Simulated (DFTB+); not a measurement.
Excited-state calculation of C$_{6}$H$_{12}$

The run: excited-state calculation of C$_{6}$H$_{12}$ (cis-4-Methyl-2-pentene). Method and program: DFTB2, R-SCC (DFTB+ 25.1).

The geometry comes from this level: GFN2-xTB.

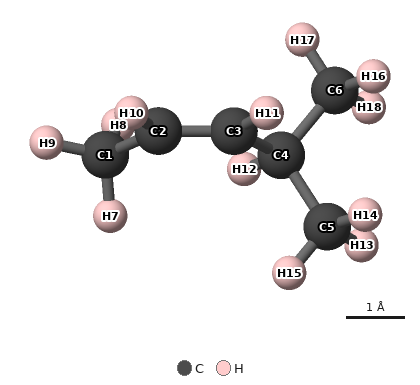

The input geometry (ball-and-stick view, seen at a tilt; atoms are numbered from 1 in the order of the input).

Input (dftb_in.hsd)
```
# DFTB2 excited states
Geometry = GenFormat {
  <<< "geo.gen"
}
Hamiltonian = DFTB {
  SCC = Yes
  SlaterKosterFiles = Type2FileNames {
    Prefix = "slakos/"
    Separator = ""
    Suffix = ".spl"
    LowerCaseTypeName = Yes
  }
  MaxAngularMomentum {
    C = "p"
    H = "s"
  }
  SCCTolerance = 1e-08
}
ExcitedState {
  Casida {
    NrOfExcitations = 10
    Symmetry = Singlet
    Diagonaliser = Arpack {}
  }
}
Options {
  WriteResultsTag = Yes
}
ParserOptions {
  ParserVersion = 14
}
```

File geo.gen
```
18 C
C H
   1  1      1.203610     -1.906910     -0.986920
   2  1      1.674580     -0.706480     -0.222310
   3  1      0.899320      0.245500      0.273050
   4  1     -0.595260      0.322170      0.164500
   5  1     -0.984890      1.537850     -0.679980
   6  1     -1.214770      0.422820      1.559370
   7  2      0.785500     -1.610870     -1.948630
   8  2      0.430250     -2.441820     -0.438270
   9  2      2.027940     -2.589950     -1.170920
  10  2      2.745140     -0.632440     -0.083410
  11  2      1.351710      1.071700      0.806630
  12  2     -0.976260     -0.577760     -0.325090
  13  2     -2.066510      1.602740     -0.776960
  14  2     -0.624570      2.453210     -0.215060
  15  2     -0.551060      1.464600     -1.674760
  16  2     -0.868660      1.322230      2.064420
  17  2     -0.936150     -0.438470      2.162570
  18  2     -2.299910      0.461890      1.491760
```

Hardware: 1 thread of Intel Xeon @ 2.70GHz, 189 GiB of memory available, shared host.

Command:
```bash
dftb+ > output.log
```

Output
```
|  DFTB+ development version (commit: a23bfb2)

Reading input file 'dftb_in.hsd'
Parser version: 14

--------------------------------------------------------------------------------
Reading SK-files:
./slakos/cc.spl
./slakos/ch.spl
./slakos/hh.spl
Done.

Processed input in HSD format written to 'dftb_pin.hsd'

Starting initialization...
--------------------------------------------------------------------------------
OpenMP threads:              1
Chosen random seed:          10032231
Current stacksize:           unlimited
Mode:                        Static calculation
Self consistent charges:     Yes
SCC-tolerance:                 0.100000E-07
Max. scc iterations:                    100
Shell resolved Hubbard:      No
Spin polarisation:           No
Nr. of up electrons:            18.000000
Nr. of down electrons:          18.000000
Periodic boundaries:         No
Electronic solver:           Relatively robust
Casida solver:               Arpack
Mixer:                       Broyden mixer
Mixing parameter:                  0.200000
Nr. of chrg. vec. in memory:            100
Max. SCC-cycles:                        100
Electronic temperature:              0.100000E-07 H      0.272114E-06 eV
Initial charges:             Set automatically (system chrg:   0.000E+00)
Included shells:             C:  s, p
                             H:  s
Extra options:
                             Mulliken analysis

--------------------------------------------------------------------------------

***  Geometry step: 0

 iSCC Total electronic   Diff electronic      SCC error
    1   -0.15078734E+02    0.00000000E+00    0.25801739E+00
    2   -0.15081168E+02   -0.15078734E+02    0.18814635E+00
    3   -0.15083220E+02   -0.24335574E-02    0.33532247E-01
    4   -0.15083264E+02   -0.20526359E-02    0.80142171E-02
    5   -0.15083265E+02   -0.43823049E-04    0.33210042E-02
    6   -0.15083266E+02   -0.13822335E-05    0.27628963E-03
    7   -0.15083266E+02   -0.33484370E-06    0.25616415E-04
    8   -0.15083266E+02   -0.10898559E-07    0.17082770E-04
    9   -0.15083266E+02   -0.61053385E-10    0.15578783E-05
   10   -0.15083266E+02   -0.32297720E-10    0.26299945E-06
   11   -0.15083266E+02   -0.43876014E-12    0.19194747E-07
   12   -0.15083266E+02    0.00000000E+00    0.81015454E-08

Total Energy:                      -14.8191250148 H         -403.2489 eV
Extrapolated to 0K:                -14.8191250148 H         -403.2489 eV
Total Mermin free energy:          -14.8191250148 H         -403.2489 eV
Force related energy:              -14.8191250148 H         -403.2489 eV

--------------------------------------------------------------------------------
--------------------------------------------------------------------------------
SCC                                    +       0.01 ( 53.8%)       0.01 ( 63.2%)
--------------------------------------------------------------------------------
Missing                                +       0.01 ( 46.2%)       0.01 ( 36.8%)
Total                                  =       0.01 (100.0%)       0.02 (100.0%)
--------------------------------------------------------------------------------
```

File detailed.out
```
Fermi distribution function

Calculation with static geometry

********************************************************************************
 iSCC Total electronic   Diff electronic      SCC error
   12   -0.15083266E+02    0.00000000E+00    0.81015454E-08
********************************************************************************

 Total charge:    -0.00000000

 Atomic gross charges (e)
 Atom           Charge
    1      -0.16429844
    2      -0.09025303
    3      -0.10370302
    4       0.02087439
    5      -0.18974780
    6      -0.19101294
    7       0.06561403
    8       0.06495037
    9       0.05669541
   10       0.06521788
   11       0.06518251
   12       0.04614900
   13       0.05726158
   14       0.05962167
   15       0.06037790
   16       0.05953049
   17       0.06027941
   18       0.05726060

Nr. of electrons (up):     36.00000000
Atom populations (up)
 Atom       Population
    1       4.16429844
    2       4.09025303
    3       4.10370302
    4       3.97912561
    5       4.18974780
    6       4.19101294
    7       0.93438597
    8       0.93504963
    9       0.94330459
   10       0.93478212
   11       0.93481749
   12       0.95385100
   13       0.94273842
   14       0.94037833
   15       0.93962210
   16       0.94046951
   17       0.93972059
   18       0.94273940

l-shell populations (up)
 Atom Sh.   l       Population
    1   1   0       1.24459705
    1   2   1       2.91970139
    2   1   0       1.21295023
    2   2   1       2.87730280
    3   1   0       1.21963528
    3   2   1       2.88406774
    4   1   0       1.18645553
    4   2   1       2.79267007
    5   1   0       1.25764326
    5   2   1       2.93210454
    6   1   0       1.25755041
    6   2   1       2.93346253
    7   1   0       0.93438597
    8   1   0       0.93504963
    9   1   0       0.94330459
   10   1   0       0.93478212
   11   1   0       0.93481749
   12   1   0       0.95385100
   13   1   0       0.94273842
   14   1   0       0.94037833
   15   1   0       0.93962210
   16   1   0       0.94046951
   17   1   0       0.93972059
   18   1   0       0.94273940

Orbital populations (up)
 Atom Sh.   l   m       Population  Label
    1   1   0   0       1.24459705  s
    1   2   1  -1       0.96598474  p_y
    1   2   1   0       0.97464718  p_z
    1   2   1   1       0.97906947  p_x
    2   1   0   0       1.21295023  s
    2   2   1  -1       0.93944562  p_y
    2   2   1   0       0.99199437  p_z
    2   2   1   1       0.94586281  p_x
    3   1   0   0       1.21963528  s
    3   2   1  -1       0.96209712  p_y
    3   2   1   0       0.99886308  p_z
    3   2   1   1       0.92310755  p_x
    4   1   0   0       1.18645553  s
    4   2   1  -1       0.94474773  p_y
    4   2   1   0       0.92337331  p_z
    4   2   1   1       0.92454903  p_x
    5   1   0   0       1.25764326  s
    5   2   1  -1       0.97409076  p_y
    5   2   1   0       0.97944769  p_z
    5   2   1   1       0.97856609  p_x
    6   1   0   0       1.25755041  s
    6   2   1  -1       0.98489799  p_y
    6   2   1   0       0.97140986  p_z
    6   2   1   1       0.97715468  p_x
    7   1   0   0       0.93438597  s
    8   1   0   0       0.93504963  s
    9   1   0   0       0.94330459  s
   10   1   0   0       0.93478212  s
   11   1   0   0       0.93481749  s
   12   1   0   0       0.95385100  s
   13   1   0   0       0.94273842  s
   14   1   0   0       0.94037833  s
   15   1   0   0       0.93962210  s
   16   1   0   0       0.94046951  s
   17   1   0   0       0.93972059  s
   18   1   0   0       0.94273940  s

Fermi level:                        -0.1250115810 H           -3.4017 eV
Band energy:                       -14.3779022942 H         -391.2426 eV
TS:                                  0.0000000000 H            0.0000 eV
Band free energy (E-TS):           -14.3779022942 H         -391.2426 eV
Extrapolated E(0K):                -14.3779022942 H         -391.2426 eV
Input / Output electrons (q):     36.0000000000     36.0000000000

Energy H0:                         -15.0887111621 H         -410.5847 eV
Energy SCC:                          0.0054453352 H            0.1482 eV
Total Electronic energy:           -15.0832658269 H         -410.4365 eV
Repulsive energy:                    0.2641408121 H            7.1876 eV
Total energy:                      -14.8191250148 H         -403.2489 eV
Extrapolated to 0:                 -14.8191250148 H         -403.2489 eV
Total Mermin free energy:          -14.8191250148 H         -403.2489 eV
Force related energy:              -14.8191250148 H         -403.2489 eV

Non-constrained calculation

SCC converged

Dipole moment:   -0.09030853   -0.03443479   -0.04126099 au
Dipole moment:   -0.22954140   -0.08752452   -0.10487499 Debye
```

File band.out
```
 KPT            1  SPIN            1  KWEIGHT    1.0000000000000000
     1    -18.6115  2.00000
     2    -17.3246  2.00000
     3    -15.3060  2.00000
     4    -15.2866  2.00000
     5    -13.2339  2.00000
     6    -11.7070  2.00000
     7    -10.5318  2.00000
     8     -9.9382  2.00000
     9     -9.6301  2.00000
    10     -9.5526  2.00000
    11     -9.2178  2.00000
    12     -8.7757  2.00000
    13     -8.6119  2.00000
    14     -8.4161  2.00000
    15     -8.1122  2.00000
    16     -7.7396  2.00000
    17     -7.3091  2.00000
    18     -6.3167  2.00000
    19     -0.4868  0.00000
    20      7.2262  0.00000
    21      7.9455  0.00000
    22      8.7969  0.00000
    23      8.8864  0.00000
    24      9.8736  0.00000
    25     10.0078  0.00000
    26     10.0720  0.00000
    27     11.1244  0.00000
    28     11.2708  0.00000
    29     12.3018  0.00000
    30     12.9092  0.00000
    31     13.5614  0.00000
    32     15.2842  0.00000
    33     15.9531  0.00000
    34     16.2742  0.00000
    35     17.9997  0.00000
    36     28.4471  0.00000
```

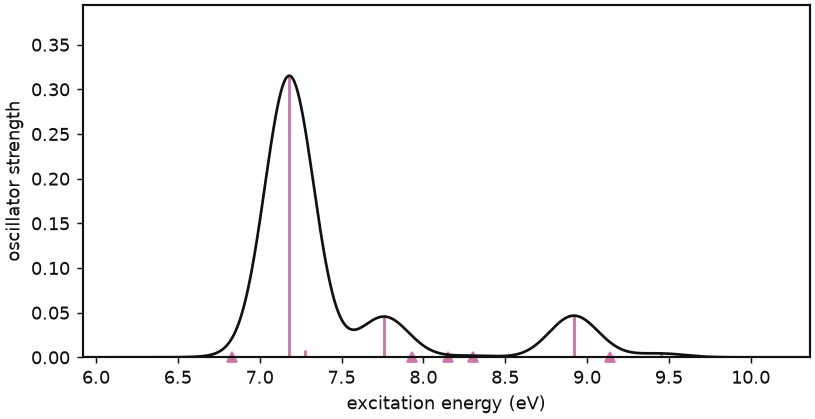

Computed excitations as sticks (degenerate states added up, dark ones marked on the axis), with a Gaussian envelope of 0.35 eV full width at half maximum, scaled to the tallest. Of the 10 states the lowest lies at 6.83 eV (f = 0.002); the strongest line is at 7.18 eV, or 173 nm (f = 0.315).

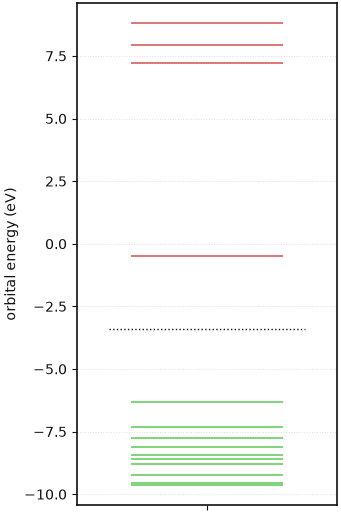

Orbital energies near the frontier; the dotted line parts filled from empty levels, and levels within 0.02 eV of each other stand side by side. Highest filled −6.32 eV, lowest empty −0.49 eV, 5.83 eV apart.

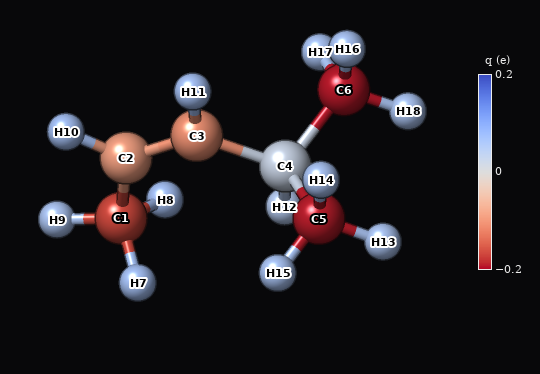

Mulliken charges, as the colour of each atom (ball-and-stick view, seen at a tilt; atoms are numbered from 1 in the order of the input). By element: C −0.19 to +0.02 and H +0.05 to +0.07 e.

Key numbers

- outcome: converged
- total energy: −14.819125 hartree
- basis functions: 36
- HOMO: −6.32 eV
- LUMO: −0.49 eV
- dipole moment: 0.27 D
- lowest excitation: 6.83 eV
- peak memory: 0.071 GiB

Settings chosen away from the usual ones: roots.

Timing: the DFTB+ run behind this (18 atoms in its input) needed 0.08 s of wall time on one thread of Intel Xeon at 2.7 GHz. The machine was shared, so the time is rough.
